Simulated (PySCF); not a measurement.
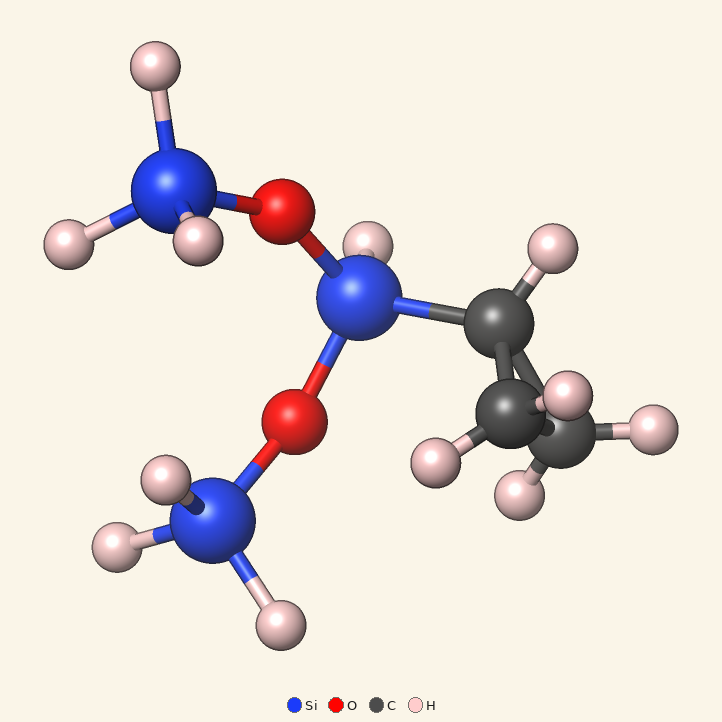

Question: What is the molecular formula?

Answer: C3H12O2Si3, 20 atoms: 3 carbon, 12 hydrogen, 2 oxygen and 3 silicon.

Question: Give the symmetry (Schoenflies symbol).

Answer: C1.

More results for the same structure follow; atom numbers are the same in all pictures, views and colours differ. The computed structure is the end point of a PBE0-D3(BJ)/def2-SVP optimisation. No frequency run is at hand to confirm it as a minimum.

## Ring current

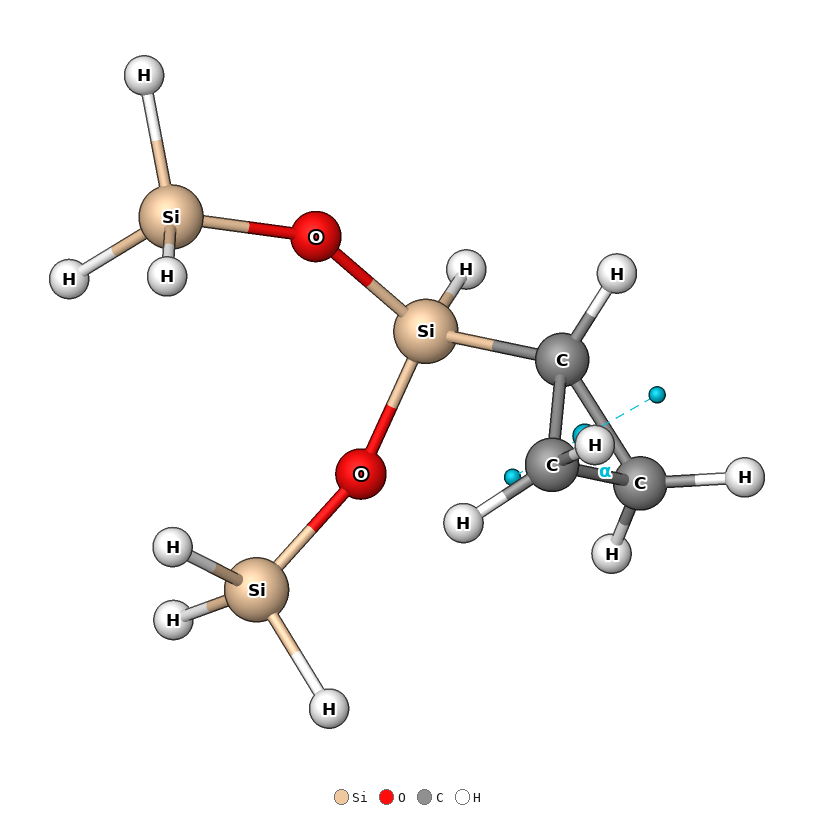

The small points mark where nucleus-independent chemical shifts (NICS) were computed: at the centre of each lettered ring and 1 Å above and below it. No frequency run is at hand to confirm it as a minimum. Level of theory: GIAO CAM-B3LYP/pcSseg-1 NMR shielding, non-relativistic, gas phase (PySCF 2.14.0).

Give NICS(0), NICS(1) and the out-of-plane component NICS(1)zz for each ring (means of the two sides).

| ring | members | NICS(0) | NICS(1) | NICS(1)zz |
| --- | --- | --- | --- | --- |
| α | C3 | −44.5 | −8.9 | −25.7 |

Values in ppm.

## Electronic properties

No frequency run is at hand to confirm it as a minimum. Level of theory: PBE0/pcSseg-1 in chloroform (IEF-PCM) (PySCF 2.14.0).

Question: What is the dipole moment?

Answer: 1.21 D.

Question: Give the LUMO energy (Kohn–Sham orbital) at this level.

Answer: 0.14 eV.

Question: Give the HOMO energy (Kohn–Sham orbital) at this level.

Answer: −7.96 eV.

## NMR shielding

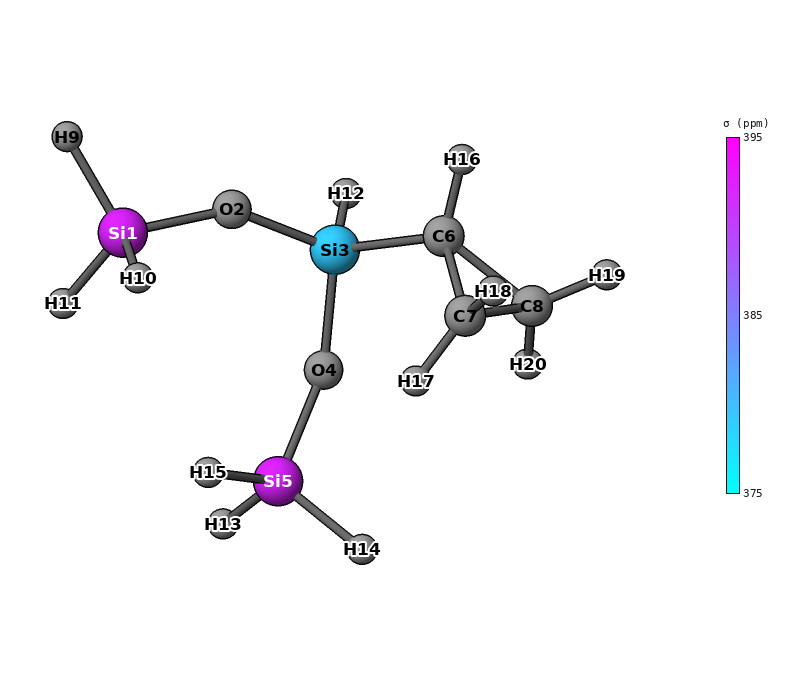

Atoms are coloured by their isotropic NMR shieldings (Si only, the others grey). No frequency run is at hand to confirm it as a minimum. Method: GIAO PBE0/pcSseg-1 NMR shielding, non-relativistic, gas phase (PySCF 2.14.0).

List the isotropic NMR shieldings of the Si atoms.

```json
{"atom": "Si1", "σ (ppm)": "392.2"}
{"atom": "Si3", "σ (ppm)": "379.0"}
{"atom": "Si5", "σ (ppm)": "392.1"}
```

Wall time of the runs with 20 atoms in the input: PBE0/pcSseg-1 NMR shielding (2 runs), 84 s to 1.7 min each; CAM-B3LYP/pcSseg-1 NMR shielding, 1.7 min; PBE0-D3(BJ)/def2-SVP geometry optimisation, 14 min. They ran on one thread of Arm Neoverse N1. Each time covers all that its run computed. The hosts were shared with other jobs, which can slow a run.
